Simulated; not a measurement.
**Single-point calculation, with input and output: W**

System: W (slab, 5 atoms in the cell).
Method: DFT, PBEsol, all-electron LAPW, Dirac equation with spin-orbit coupling.

The run did not end well. It belongs to a series of runs on one base structure; here: spin-orbit coupling on, LAPW. Figures and captions count atoms from 1; the log counts them from 0 in places.

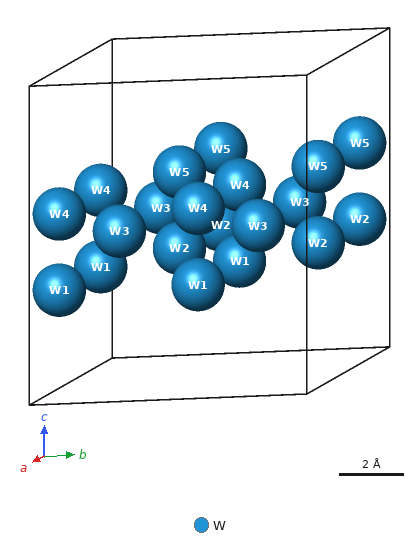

*The input geometry (spheres-only view of the 2 × 2 repeat of the cell, with the vacuum cut short, seen slightly off an axis; atoms are numbered from 1 in the order of the input). An atom can appear more than once, as a periodic image.*

The input:
```yaml
crystal:
  lattice:
    - [4.4602931094, 0.0, 0.0]
    - [-2.2301465547, 3.8627271411, 0.0]
    - [0.0, 0.0, 19.6418]
  atoms:
    - { symbol: W, position: [0.8333333333, 0.1666666667, 0.4201524981] }
    - { symbol: W, position: [0.1666666667, 0.8333333333, 0.4564785035] }
    - { symbol: W, position: [0.5, 0.5, 0.5000000003] }
    - { symbol: W, position: [0.8333333333, 0.1666666667, 0.5435214968] }
    - { symbol: W, position: [0.1666666667, 0.8333333333, 0.5798475014] }
kpoints:
  mp_grid: { grid: [11, 11, 1] }
scf:
  occupations: { method: fermi_dirac, width: 0.1 }
hamiltonian:
  xc: pbesol
  pseudopotentials: { kind: all_electron, lapw: { basis_error: 0.001 } }
output:
  forces: true
  stress: true
  eigenvalues: true
efield:
  axis: 3
  amplitude: 0
  dipole_correction: true
magnetization:
  noncollinear: true
  spin_orbit: true
```

Hardware: 2 threads of Arm Neoverse V2, 128 GiB of memory available, shared host.

Run as:
```bash
dft run input.yaml --threads 2 --pin off --max-ram 4096MiB --backend cpu --events-out ev --progress --plain --runs-dir out
```

The program's output:
```
LAPW: plane waves up to 10.199 Å⁻¹, error target 1.0e-3 eV per atom; Dirac's equation on spinors; W in spheres of 1.212 Å, 44 of its electrons in bands (how accurate: hamiltonian.pseudopotentials.lapw.basis_error, Limitations)
Engine: dft, aarch64-unknown-linux-gnu
Pseudopotentials: kind: all_electron
Pseudopotential: W, LAPW, valence charge 44, lapw/all_electron/dirac/gaussian/W, Dirac's equation, gaussian nucleus
Functional definition: PBEsol
  exchange = pbesol_x
  correlation = pbesol_c
non-collinear run that drives no moment, with spin-orbit: no starting moment large enough to seed its density (crystal.atoms[].spin), no starting occupations that ask for one, no magnetisation constraint and no magnetic field, so the semilocal B_xc is pinned to zero
Crystal: 5 atoms, lattice volume = 338.407 Å³
Basis set: ecut = 396.34263762071447 eV, 6057 PW (Γ), exchange–correlation at level 2
Bands: 264, of which v1, the nominal top of the filled ones, is band 220 counted from 1 (219 counted from 0)
Symmetry: 6 space group operations + 6 with time reversal
k-points: 16 of 121 (time reversal used)
Non-local potential: W, projectors of the file, none
Initial density: superposition of atomic densities (neutral atoms: chi_scale 0, normalization atom)
Initial wavefunctions: plane waves of lowest kinetic energy (no species holds an atomic orbital)
Functional: x = pbesol(κ = 0.804, μ = 0.12345679012345678), c = pbesol(β = 0.046)
iter 1 solved again at ethr=1.00e-2 eV; its pass at ethr=1.00e-1 eV (dr2=2.20e1 eV) is discarded
SCF iter   1: F=—  HF=-2198550.016588 eV  |F-HF|=—  |Δ(HF+E_count)|=         —  Δρ=3.58e-2  dr2=2.20e1  dr2_m=0.00e0 (ungated)  ethr=1.00e-2  |M|=0.00e0 ∫|m|=0.00e0 μB  β_m=1.00  p=-0.000 e·Å  D=-1.70e-14 V/Å  ΔV_dip=0.00 eV  dr2_dipole=1.54e-15  V_vac-E_F(+/−)=6.71/6.71 eV  ⟨swp⟩=2.0  Hψ=26160  notcnv=0
efield: sawtooth ramp at fractional position 0.9500 (placed from the atoms, in the widest stretch of the axis that holds none; the zero of the levels goes with the place), width 0.1000; the density the first Hamiltonian is built on has a dipole p = 0.000 e·Å; the dipole correction subtracts the counter field D = 7.74e-14 V/Å, which shifts the + side's vacuum level by -0.00 eV against the − side's; the planar-averaged density in the ramp window peaks in size at 7.8e-7 e/Å³
preconditioner: auto → LDOS  [metal: Δε(μ)=0.042 eV  Ē_g=27.233 eV  σ=0.100 eV  W_gap=0.10  n_scr=92 (ndim 8)  ℏωp=22.1 eV  f_vac=0.699  D(μ)=4.39/eV (n_scr^D=8)  β→1.0]
spin=Noncollinear: LDOS preconditioning applied to the charge; magnetization (m_x, m_y, m_z) channels mix plain (no charge-response kernel on spin).
SCF iter   2: F=—  HF=-2198548.075354 eV  |F-HF|=—  |Δ(HF+E_count)|=    1.94e0  Δρ=3.40e-2  dr2=1.39e1  dr2_m=0.00e0 (ungated)  ethr=1.00e-2  |M|=0.00e0 ∫|m|=0.00e0 μB  β_m=0.77  p=0.000 e·Å  D=6.51e-8 V/Å  ΔV_dip=-0.00 eV  dr2_dipole=1.17e-14  V_vac-E_F(+/−)=3.95/3.95 eV  ⟨swp⟩=3.0  Hψ=12969  notcnv=0
```

Outcome:

```csv
quantity,value
outcome,stopped at the time limit
wall time,15 min (CPU time 29 min)
peak memory,3.6 GiB
```

What went wrong:

The run was cut off by its time limit, so the output is incomplete.
